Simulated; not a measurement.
# MgAu4: one candidate of a structure search, part 2 of 3

Aim: relax a trial structure of MgAu4 and see where it ends.

DFT PBE, scalar-relativistic, plane waves, PAW. The steps go on from the part before.

## Step 3: Rough relaxation on the coarse mesh

Contents of input.yaml:

```yaml
crystal:
  lattice:
    - [5.70652382, 0.0, 0.0]
    - [0.0, 5.70652382, 0.0]
    - [0.0, 0.0, 5.70652382]
  atoms:
    - { symbol: Mg, position: [0.0, 0.0, 0.0] }
    - { symbol: Au, position: [0.5, 0.0, 0.0] }
    - { symbol: Au, position: [0.0, 0.5, 0.0] }
    - { symbol: Au, position: [0.0, 0.0, 0.5] }
    - { symbol: Au, position: [0.5, 0.5, 0.5] }
basis:
  ecutwfc: 420
kpoints:
  mp_grid: { grid: [4, 4, 4] }
hamiltonian:
  xc: pbe
scf:
  occupations: { method: gaussian, width: 0.1 }
  lower_state_search: "off"
output:
  forces: true
  stress: true
  eigenvalues: true
relax:
  adjacent_minimum: "off"
  f_tol: 0.04
  max_steps: 70
  cell: { stress_tol: 0.4 }
```

Run with:

```
$ dft run input.yaml --threads 1 --pin off --max-ram 2048MiB --backend cpu --events-out ev --progress --plain --runs-dir out
```

The program printed:

```text
Warning: RAYON_NUM_THREADS=1 ignored (pool sized by the plan → 1); use --threads N
Engine: dft, x86_64-unknown-linux-gnu
Pseudopotentials: kind: paw
Pseudopotential: Mg, paw, valence charge 10, recommended cutoff 420 eV (normal), Mg.paw
Pseudopotential: Au, paw, valence charge 19, recommended cutoff 420 eV (normal), Au.paw
Functional definition: PBE
  parameter kappa = 0.804
  parameter beta = 0.06672455060314922
  exchange = pbe_x(kappa = kappa, mu = beta*pi^2/3)
  correlation = pbe_c(beta = beta)
Crystal: 5 atoms, lattice volume = 185.830 Å³
Basis set: ecut = 420 eV, 3695 PW (Γ), exchange–correlation on 80×80×80 points (8 copies of the dense FFT grid, shifted against one another)
Bands: 52, of which v1, the nominal top of the filled ones, is band 43 counted from 1 (42 counted from 0)
Symmetry: 48 space group operations
Space group: Pm-3m (ITA 221), of the structure as read, at distance tolerance 5.7e-5 Å
k-points: 10 of 64
Non-local potential: Mg, projectors of the file, l = 0: 3, l = 1: 2, l = 2: 1
Non-local potential: Au, projectors of the file, l = 0: 3, l = 1: 2, l = 2: 2, l = 3: 1
PAW form: soft (Blöchl's): semilocal exchange-correlation on the pseudo side does not see the compensation charge
PAW one-centre angular grid: Mg, 110 points (default); XC on 64 Gauss nodes
PAW one-centre angular grid: Au, 590 points (default); XC on 64 Gauss nodes
Initial density: superposition of atomic densities (neutral atoms: chi_scale 0, normalization atom), corrected by the library's trained network
Initial wavefunctions: pseudopotential atomic-orbital guess
Functional: x = pbe(κ = 0.804, μ = 0.2195149727645171), c = pbe(β = 0.06672455060314922)
SCF iter   1: F=—  HF=-54515.960833 eV  |F-HF|=—  |Δ(HF+E_count)|=         —  Δρ=3.80e-3  dr2=1.17e-1  ethr=1.77e-3  ⟨swp⟩=6.9  Hψ=2020  notcnv=0  defer=3
preconditioner: auto → LDOS  [insulator: Δε(μ)=0.321 eV  Ē_g=6.215 eV  σ=0.100 eV  W_gap=0.63  n_scr=32 (ndim 8)  ℏωp=18.5 eV  f_vac=0.110  D(μ)=3.93/eV (n_scr^D=26)  ε∞_Penn≈9.8  β→1.0]
SCF iter   2: F=—  HF=-54515.935469 eV  |F-HF|=—  |Δ(HF+E_count)|=   2.54e-2  Δρ=1.12e-3  dr2=1.62e-3  ethr=1.36e-4  ⟨swp⟩=2.0  Hψ=718  notcnv=0  defer=26
SCF iter   3: F=—  HF=-54515.936515 eV  |F-HF|=—  |Δ(HF+E_count)|=   1.05e-3  Δρ=7.43e-4  dr2=9.50e-4  ethr=1.88e-6  ⟨swp⟩=2.0  Hψ=891  notcnv=0  defer=26
SCF iter   4: F=—  HF=-54515.936209 eV  |F-HF|=—  |Δ(HF+E_count)|=   3.06e-4  Δρ=1.93e-4  dr2=1.01e-4  ethr=1.10e-6  ⟨swp⟩=2.0  Hψ=891  notcnv=0  defer=26
SCF iter   5: F=—  HF=-54515.936206 eV  |F-HF|=—  |Δ(HF+E_count)|=   3.04e-6  Δρ=5.27e-5  dr2=6.29e-6  ethr=1.17e-7  ⟨swp⟩=2.0  Hψ=716  notcnv=0  defer=26
SCF iter   6: F=—  HF=-54515.936160 eV  |F-HF|=—  |Δ(HF+E_count)|=   4.59e-5  Δρ=1.20e-5  dr2=2.16e-7  ethr=7.31e-9  ⟨swp⟩=2.0  Hψ=881  notcnv=0  defer=26
SCF iter   7: F=-54515.936160 eV  HF=-54515.936160 eV  |F-HF|=8.83e-9  |Δ(HF+E_count)|=   1.23e-8  Δρ=3.13e-6  dr2=1.64e-8  ethr=1.16e-10  ⟨swp⟩=11.1  Hψ=2139  notcnv=0
SCF 1 converged in 7 iterations: F = -54515.936160 eV  dr2 = 1.64e-8
relax step   1: F+E_penalty+E_count = -54515.93615982 eV  Δ(F+E_penalty+E_count) = +0.000e0 eV  max|allowed force component| = 9.156e-29 eV/Å  Δτ_max = 0.0000 Å  P = -6.037 GPa  Ω = 185.830 Å³  (7 SCF iters, dr2 threshold 1.00e-7 eV, accepted)
Crystal: 5 atoms, lattice volume = 159.955 Å³
Basis set: ecut = 420 eV, 3119 PW (Γ), exchange–correlation on 80×80×80 points (8 copies of the dense FFT grid, shifted against one another)
Initial density: handed on by an earlier stage of this run
Initial wavefunctions: those handed on with the density
iter 1 solved again at ethr=3.31e-4 eV; its pass at ethr=3.10e-3 eV (dr2=2.85e-1 eV) is discarded
SCF iter   1: F=—  HF=-54517.028218 eV  |F-HF|=—  |Δ(HF+E_count)|=         —  Δρ=9.17e-3  dr2=2.87e-1  ethr=3.31e-4  ⟨swp⟩=1.4  Hψ=2623  notcnv=0
preconditioner: auto → LDOS  [metal: Δε(μ)=0.109 eV  Ē_g=6.450 eV  σ=0.100 eV  W_gap=0.45  n_scr=32 (ndim 8)  ℏωp=19.9 eV  f_vac=0.064  D(μ)=2.85/eV (n_scr^D=18)  β→1.0]
SCF iter   2: F=—  HF=-54516.970168 eV  |F-HF|=—  |Δ(HF+E_count)|=   5.81e-2  Δρ=9.12e-3  dr2=1.35e-1  ethr=3.31e-4  ⟨swp⟩=3.0  Hψ=943  notcnv=0
SCF iter   3: F=—  HF=-54516.938286 eV  |F-HF|=—  |Δ(HF+E_count)|=   3.19e-2  Δρ=2.17e-3  dr2=9.72e-3  ethr=1.56e-4  ⟨swp⟩=2.0  Hψ=1033  notcnv=0  defer=32
SCF iter   4: F=—  HF=-54516.935760 eV  |F-HF|=—  |Δ(HF+E_count)|=   2.53e-3  Δρ=3.84e-4  dr2=3.05e-4  ethr=1.13e-5  ⟨swp⟩=2.0  Hψ=656  notcnv=0  defer=32
SCF iter   5: F=—  HF=-54516.935619 eV  |F-HF|=—  |Δ(HF+E_count)|=   1.40e-4  Δρ=6.46e-5  dr2=6.40e-6  ethr=3.54e-7  ⟨swp⟩=2.1  Hψ=745  notcnv=0  defer=32
SCF iter   6: F=-54516.935620 eV  HF=-54516.935620 eV  |F-HF|=2.52e-8  |Δ(HF+E_count)|=   8.79e-7  Δρ=8.38e-6  dr2=7.33e-8  ethr=5.81e-10  ⟨swp⟩=10.2  Hψ=2486  notcnv=0
SCF 2 converged in 6 iterations: F = -54516.935620 eV  dr2 = 7.33e-8
relax step   2: F+E_penalty+E_count = -54516.93562030 eV  Δ(F+E_penalty+E_count) = -9.995e-1 eV  max|allowed force component| = 1.860e-29 eV/Å  Δτ_max = 0.0000 Å  P = -6.165 GPa  Ω = 159.955 Å³  energy of the carried Pulay correction = +3.499e-3 eV  (6 SCF iters, dr2 threshold 5.00e-7 eV, accepted)
Crystal: 5 atoms, lattice volume = 136.602 Å³
Basis set: ecut = 420 eV, 2721 PW (Γ), exchange–correlation on 80×80×80 points (8 copies of the dense FFT grid, shifted against one another)
iter 1 solved again at ethr=3.75e-4 eV; its pass at ethr=3.10e-3 eV (dr2=3.23e-1 eV) is discarded
SCF iter   1: F=—  HF=-54517.874851 eV  |F-HF|=—  |Δ(HF+E_count)|=         —  Δρ=1.08e-2  dr2=3.28e-1  ethr=3.75e-4  ⟨swp⟩=1.5  Hψ=2562  notcnv=0
preconditioner: auto → LDOS  [metal: Δε(μ)=0.094 eV  Ē_g=7.093 eV  σ=0.100 eV  W_gap=0.44  n_scr=32 (ndim 8)  ℏωp=21.5 eV  f_vac=0.031  D(μ)=2.36/eV (n_scr^D=18)  β→1.0]
SCF iter   2: F=—  HF=-54517.817484 eV  |F-HF|=—  |Δ(HF+E_count)|=   5.74e-2  Δρ=1.14e-2  dr2=1.86e-1  ethr=3.75e-4  ⟨swp⟩=3.0  Hψ=955  notcnv=0
SCF iter   3: F=—  HF=-54517.770037 eV  |F-HF|=—  |Δ(HF+E_count)|=   4.74e-2  Δρ=2.67e-3  dr2=1.15e-2  ethr=2.16e-4  ⟨swp⟩=2.0  Hψ=1021  notcnv=0  defer=32
SCF iter   4: F=—  HF=-54517.766893 eV  |F-HF|=—  |Δ(HF+E_count)|=   3.14e-3  Δρ=4.27e-4  dr2=2.67e-4  ethr=1.34e-5  ⟨swp⟩=2.2  Hψ=718  notcnv=0  defer=32
SCF iter   5: F=—  HF=-54517.766812 eV  |F-HF|=—  |Δ(HF+E_count)|=   8.18e-5  Δρ=9.16e-5  dr2=9.79e-6  ethr=3.10e-7  ⟨swp⟩=2.2  Hψ=837  notcnv=0  defer=32
SCF iter   6: F=-54517.766812 eV  HF=-54517.766812 eV  |F-HF|=3.78e-8  |Δ(HF+E_count)|=   5.54e-8  Δρ=1.40e-5  dr2=1.02e-7  ethr=5.81e-10  ⟨swp⟩=8.5  Hψ=2738  notcnv=0
SCF 3 converged in 6 iterations: F = -54517.766812 eV  dr2 = 1.02e-7
relax step   3: F+E_penalty+E_count = -54517.76681163 eV  Δ(F+E_penalty+E_count) = -8.312e-1 eV  max|allowed force component| = 8.441e-30 eV/Å  Δτ_max = 0.0000 Å  P = -4.780 GPa  Ω = 136.602 Å³  energy of the carried Pulay correction = +7.142e-3 eV  (6 SCF iters, dr2 threshold 5.00e-7 eV, accepted)
Crystal: 5 atoms, lattice volume = 115.640 Å³
Basis set: ecut = 420 eV, 2301 PW (Γ), exchange–correlation on 80×80×80 points (8 copies of the dense FFT grid, shifted against one another)
iter 1 solved again at ethr=4.13e-4 eV; its pass at ethr=3.10e-3 eV (dr2=3.56e-1 eV) is discarded
SCF iter   1: F=—  HF=-54518.249946 eV  |F-HF|=—  |Δ(HF+E_count)|=         —  Δρ=1.27e-2  dr2=3.57e-1  ethr=4.13e-4  ⟨swp⟩=1.6  Hψ=2644  notcnv=0
preconditioner: auto → LDOS  [metal: Δε(μ)=0.053 eV  Ē_g=7.935 eV  σ=0.100 eV  W_gap=0.28  n_scr=32 (ndim 8)  ℏωp=23.4 eV  f_vac=0.013  D(μ)=2.54/eV (n_scr^D=18)  β→1.0]
SCF iter   2: F=—  HF=-54518.171179 eV  |F-HF|=—  |Δ(HF+E_count)|=   7.88e-2  Δρ=1.16e-2  dr2=1.54e-1  ethr=4.13e-4  ⟨swp⟩=3.0  Hψ=1007  notcnv=0
preconditioner: auto → Kerker (q_TF=auto, 2.597 Å⁻¹)  [metal: Δε(μ)=0.095 eV  Ē_g=8.179 eV  σ=0.100 eV  W_gap=0.44  n_scr=32 (ndim 8)  ℏωp=23.4 eV  f_vac=0.009  D(μ)=2.35/eV (n_scr^D=18)  β→0.5]
SCF iter   3: F=—  HF=-54518.132614 eV  |F-HF|=—  |Δ(HF+E_count)|=   3.86e-2  Δρ=2.25e-3  dr2=1.03e-2  ethr=1.79e-4  ⟨swp⟩=2.1  Hψ=903  notcnv=0  defer=30
SCF iter   4: F=—  HF=-54518.130302 eV  |F-HF|=—  |Δ(HF+E_count)|=   2.31e-3  Δρ=6.43e-4  dr2=1.29e-3  ethr=1.20e-5  ⟨swp⟩=2.0  Hψ=678  notcnv=0  defer=31
SCF iter   5: F=—  HF=-54518.130038 eV  |F-HF|=—  |Δ(HF+E_count)|=   2.64e-4  Δρ=1.99e-4  dr2=7.69e-5  ethr=1.50e-6  ⟨swp⟩=2.0  Hψ=691  notcnv=0  defer=31
SCF iter   6: F=—  HF=-54518.130036 eV  |F-HF|=—  |Δ(HF+E_count)|=   2.33e-6  Δρ=6.56e-5  dr2=8.04e-6  ethr=8.94e-8  ⟨swp⟩=2.0  Hψ=722  notcnv=0  defer=31
SCF iter   7: F=—  HF=-54518.130035 eV  |F-HF|=—  |Δ(HF+E_count)|=   2.32e-7  Δρ=2.35e-5  dr2=9.73e-7  ethr=9.35e-9  ⟨swp⟩=2.0  Hψ=811  notcnv=0  defer=31
SCF iter   8: F=-54518.130036 eV  HF=-54518.130036 eV  |F-HF|=2.40e-8  |Δ(HF+E_count)|=   1.26e-7  Δρ=7.05e-6  dr2=6.42e-8  ethr=5.81e-10  ⟨swp⟩=9.1  Hψ=2140  notcnv=0
SCF 4 converged in 8 iterations: F = -54518.130036 eV  dr2 = 6.42e-8
relax step   4: F+E_penalty+E_count = -54518.13003554 eV  Δ(F+E_penalty+E_count) = -3.632e-1 eV  max|allowed force component| = 1.341e-28 eV/Å  Δτ_max = 0.0000 Å  P = +0.279 GPa  Ω = 115.640 Å³  energy of the carried Pulay correction = +1.089e-2 eV  (8 SCF iters, dr2 threshold 5.00e-7 eV, accepted)
Basis set: ecut = 420 eV, 2301 PW (Γ), exchange–correlation on 72×72×72 points (8 copies of the dense FFT grid, shifted against one another)
Initial wavefunctions: pseudopotential atomic-orbital guess (no wavefunctions were taken with the density)
iter 1 solved again at ethr=4.36e-7 eV; its pass at ethr=3.10e-3 eV (dr2=3.75e-4 eV) is discarded
SCF iter   1: F=—  HF=-54518.122988 eV  |F-HF|=—  |Δ(HF+E_count)|=         —  Δρ=5.75e-4  dr2=5.02e-5  ethr=4.36e-7  ⟨swp⟩=3.0  Hψ=3164  notcnv=0
preconditioner: auto → Kerker (q_TF=auto, 2.597 Å⁻¹)  [metal: Δε(μ)=0.087 eV  Ē_g=8.086 eV  σ=0.100 eV  W_gap=0.41  n_scr=32 (ndim 8)  ℏωp=23.4 eV  f_vac=0.008  D(μ)=2.39/eV (n_scr^D=18)]
SCF iter   2: F=—  HF=-54518.123153 eV  |F-HF|=—  |Δ(HF+E_count)|=   1.65e-4  Δρ=2.99e-4  dr2=1.26e-5  ethr=5.84e-8  ⟨swp⟩=2.1  Hψ=950  notcnv=0
SCF iter   3: F=—  HF=-54518.123167 eV  |F-HF|=—  |Δ(HF+E_count)|=   1.39e-5  Δρ=3.15e-5  dr2=1.60e-7  ethr=1.46e-8  ⟨swp⟩=2.0  Hψ=750  notcnv=0
SCF iter   4: F=—  HF=-54518.123172 eV  |F-HF|=—  |Δ(HF+E_count)|=   5.29e-6  Δρ=2.83e-6  dr2=9.58e-9  ethr=1.85e-10  ⟨swp⟩=2.0  Hψ=950  notcnv=0
SCF iter   5: F=-54518.123172 eV  HF=-54518.123172 eV  |F-HF|=4.37e-10  |Δ(HF+E_count)|=   5.05e-9  Δρ=9.52e-7  dr2=9.91e-10  ethr=3.72e-12  ⟨swp⟩=6.3  Hψ=1934  notcnv=0
SCF 5 converged in 5 iterations: F = -54518.123172 eV  dr2 = 9.91e-10
relax step   5: F+E_penalty+E_count = -54518.12317215 eV  Δ(F+E_penalty+E_count) = +6.863e-3 eV  max|allowed force component| = 3.371e-29 eV/Å  Δτ_max = 0.0000 Å  P = +0.252 GPa  Ω = 115.640 Å³  stress off target by 2.52e-1 GPa  SCF on the basis re-selected at this cell (its energy is not comparable with the rows above)  (5 SCF iters)
basis re-selected at this cell: Δ(F+E_penalty+E_count) = +6.863e-3 eV, ΔP = -0.027 GPa vs the last step (what re-selecting the basis moved, of the pressure what is left beyond the Pulay correction that the steps carried, after the strain that the cell walked since its last selection, with what the two solves' SCF thresholds leave and, on support functions, any second-order correction that the steps lacked; it is no measure of the basis error at this ecutwfc). The dense FFT grid was sized anew with the basis: this SCF ran on 36×36×36 points, the steps before it on 40×40×40, so part of this shift can come from that change (see relax.cell in the input reference). This SCF's stress stands 2.52e-1 GPa from its target on what of the cell is left free (relax.cell.stress_tol is 4.00e-1 GPa) and its largest allowed force component is 3.37e-29 eV/Å (relax.f_tol is 4.00e-2 eV/Å): within both
SCF converged after 5 iterations
Free energy (F): -54518.123172 eV
Harris-Foulkes:  -54518.123172 eV  (|F-HF|=4.37e-10)
Internal energy: -54518.111231 eV  (E = F + TS)
E sigma→0 (E₀):  -54518.117202 eV
Entropy (-TS):   -0.011941 eV (-2.388 meV/atom)
Fermi energy:    11.618165 eV
--- Per-component energies (eV) ---
  E_band       = -1739.647496
  E_kinetic    = 2496.975012
  E_local      = -11052.034464  (includes V_loc(G=0)·N_el)
  E_nonlocal   = 394.690934
  E_hartree    = 4515.521820
  E_xc         = -936.573997
  E_vxc        = -1131.619597  (∫ρ·V_xc dr)
  E_paw        = -39121.516142  (= ΣΔE_a)
  E_vpaw       = -1478.708838  (= ΣTr[D̂ρ^β])
  E_aug_tail   = 0.005832  (compensation charges beyond the density's cutoff)
  E_ewald      = -10815.180227
  E_smearing   = -0.011941  (= −TS)
  E_closure    = 0.000000  (closes the sum)
  Σ components = -54518.123172   (vs F -54518.123172, Δ=0.00e0)
--- Forces (eV/Å), atoms counted from 1 ---
  atom   1  Mg     0.00000000     0.00000000     0.00000000
  atom   2  Au     0.00000000     0.00000000     0.00000000
  atom   3  Au    -0.00000000    -0.00000000     0.00000000
  atom   4  Au     0.00000000    -0.00000000     0.00000000
  atom   5  Au     0.00000000     0.00000000     0.00000000
  max |Σ_I F_I| component: 9.31e-29 eV/Å
--- Stress (GPa, compression-positive) ---
        0.251537      -0.000000      -0.000000
       -0.000000       0.251537       0.000000
       -0.000000       0.000000       0.251537
  P = ⅓ Tr σ = 0.2515 GPa (2.515 kbar)
--- Band table (eV; the first three rows and the last of 10) ---
  k-point 0: bands = ["-93.2918", "-93.2912", "-93.2912", "-92.3511", "-63.5551", "-44.9839", "-44.9839", "-44.9839", "-44.6394", "-44.6394", "-44.6394", "-44.6377", "-44.6377", "-44.6377", "-43.8295", "-43.8295", "-43.8295", "-30.3147", "-30.3147", "-30.3147", "4.1341", "6.5470", "6.9564", "6.9564", "6.9564", "7.4533", "7.4533", "7.9148", "7.9148", "8.1996", "8.1996", "8.1996", "8.9563", "8.9563", "8.9563", "9.1985", "9.4114", "9.4114", "9.7222", "9.7222", "9.7222", "12.0952", "12.0952", "12.0952", "12.8551", "12.8551", "13.5909", "17.9238", "17.9238", "17.9238", "19.1610", "19.1610"]
  k-point 1: bands = ["-93.2917", "-93.2912", "-93.2912", "-92.3511", "-63.5552", "-44.9839", "-44.9839", "-44.9829", "-44.6395", "-44.6391", "-44.6391", "-44.6380", "-44.6380", "-44.6377", "-43.8295", "-43.8295", "-43.8295", "-30.3184", "-30.3148", "-30.3148", "4.5186", "6.7855", "7.0266", "7.1443", "7.1443", "7.5373", "7.6415", "7.6769", "7.9326", "8.1108", "8.3105", "8.3105", "8.4966", "8.4966", "8.9566", "9.0474", "9.1526", "9.3845", "9.4085", "9.4085", "9.7213", "9.8634", "12.6689", "13.0145", "13.0145", "13.2680", "15.9664", "17.3073", "17.3073", "17.7909", "18.4612", "19.3552"]
  k-point 2: bands = ["-93.2916", "-93.2913", "-93.2912", "-92.3511", "-63.5552", "-44.9838", "-44.9838", "-44.9818", "-44.6396", "-44.6386", "-44.6386", "-44.6385", "-44.6385", "-44.6378", "-43.8296", "-43.8295", "-43.8295", "-30.3220", "-30.3148", "-30.3148", "5.1272", "6.8501", "7.1101", "7.4247", "7.5337", "7.6807", "7.6807", "7.6959", "7.6959", "7.9383", "8.0088", "8.0207", "8.4724", "8.5445", "8.5445", "8.7839", "8.9568", "9.0798", "9.0798", "9.2759", "9.3598", "9.7205", "12.4812", "13.1493", "14.2827", "14.2827", "15.9701", "15.9701", "16.6067", "18.0125", "20.6317", "20.6906"]
  k-point 9: bands = ["-93.2913", "-93.2913", "-93.2913", "-92.3511", "-63.5556", "-44.9943", "-44.9755", "-44.9755", "-44.6450", "-44.6450", "-44.6450", "-44.6323", "-44.6323", "-44.6323", "-43.8295", "-43.8295", "-43.8295", "-30.3222", "-30.3222", "-30.3222", "6.2058", "6.2058", "6.2058", "7.1678", "7.7265", "7.7265", "7.7265", "7.9233", "7.9233", "7.9233", "8.4630", "8.4630", "9.0273", "9.0273", "9.0273", "9.2323", "9.2323", "9.2323", "9.3127", "9.5766", "9.5766", "11.5403", "11.5403", "11.5403", "11.8888", "11.8888", "11.8888", "12.3319", "20.9732", "20.9732", "22.1233", "22.1233"]
--- Relaxed structure (4 steps of the walk, 4 accepted, 1 SCFs on fresh bases) ---
  F+E_penalty+E_count = -54518.12317215 eV   max|allowed force component| = 3.371e-29 eV/Å   (the final SCF, on the basis selected at the relaxed cell)
  cell:  # Å, volume = 115.6397 Å³
    - [4.871944711325001, 2.055829906782104e-33, 5.135813185032629e-34]
    - [6.164480454808207e-33, 4.871944711325001, 0.0]
    - [5.135813185032629e-34, 0.0, 4.871944711325001]
  atoms:
    - { symbol: Mg, position: [-5.4561881131504e-35, 1.9968523507003973e-35, -2.531221289622477e-36] }
    - { symbol: Au, position: [0.49999999999999994, -2.53122128960531e-36, 1.6874808597227397e-36] }
    - { symbol: Au, position: [-6.74992343884657e-36, 0.49999999999999994, -1.124987239844149e-36] }
    - { symbol: Au, position: [4.499948959446678e-36, 1.6874808596849134e-36, 0.49999999999999994] }
    - { symbol: Au, position: [0.49999999999999994, 0.49999999999999994, 0.49999999999999994] }
```

Wall time 13 s (1 thread of Intel Xeon 6975P-C (Granite Rapids), shared host); peak memory 0.5 GiB.

Relaxation path:

| step | energy from step 1 (eV/cell) | largest force component (eV/Å) | pressure (GPa) | volume (Å³) |
| --- | --- | --- | --- | --- |
| 1 | 0.0000 | 0.0000 | -6.04 | 185.83 |
| 2 | -0.9995 | 0.0000 | -6.16 | 159.96 |
| 3 | -1.8307 | 0.0000 | -4.78 | 136.60 |
| 4 | -2.1939 | 0.0000 | 0.28 | 115.64 |
| 5 | -2.1870 | 0.0000 | 0.25 | 115.64 |

Step 1 is the start. Step 5 repeats the geometry before it on a plane-wave basis chosen anew for that cell, so its energy need not be comparable with the rows above.

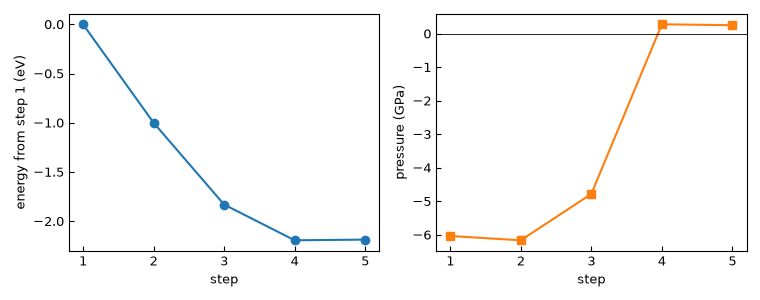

Energy and pressure along the relaxation.

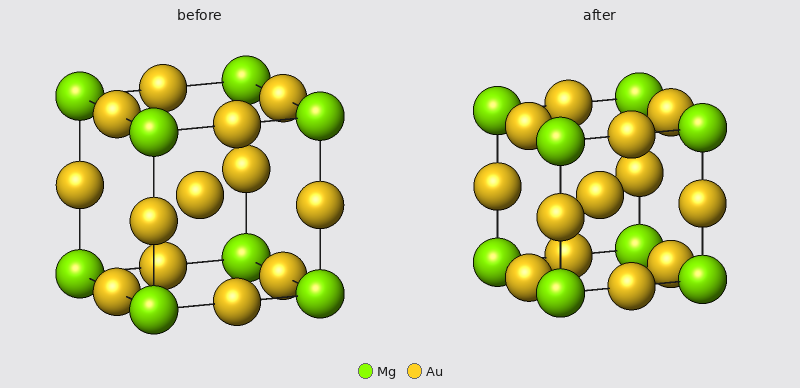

Before and after, at one scale.

|  | before | after | change |
| --- | --- | --- | --- |
| a (Å) | 5.707 | 4.872 | -14.6 % |
| b (Å) | 5.707 | 4.872 | -14.6 % |
| c (Å) | 5.707 | 4.872 | -14.6 % |
| volume (Å³/atom) | 37.17 | 23.13 | -37.8 % |
| shortest distance (Å) | 2.853 | 2.436 | -14.6 % |
| space group (0.01 Å) | Pm-3m | Pm-3m | same |

The run keeps the 48 symmetry operations of the start, so it could not have lowered the symmetry.

(Continued in part 3 of 3.)
